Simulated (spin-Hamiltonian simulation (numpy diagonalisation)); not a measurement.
# Muon spin polarisation beside ¹H nuclei

Without an applied field, a muon's spin precesses in the fields of nearby nuclear moments. The curve is computed for a muon at rest with two ¹H nuclei at 1.19 Å, 163° apart, and a third at 2.16 Å, averaged over a powder.

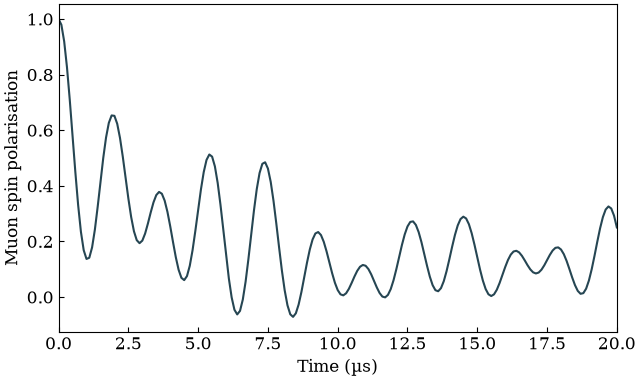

The polarisation first falls to 0.14 at 1.0 µs. Several frequencies overlap in the signal; the strongest parts are near 0.55 MHz. They scale with the dipolar frequency (μ₀/4π) h γ_μ γ_n / r³, 0.227 MHz for the nearest ¹H nuclei, and so with 1/r³: the signal measures the distance to them.
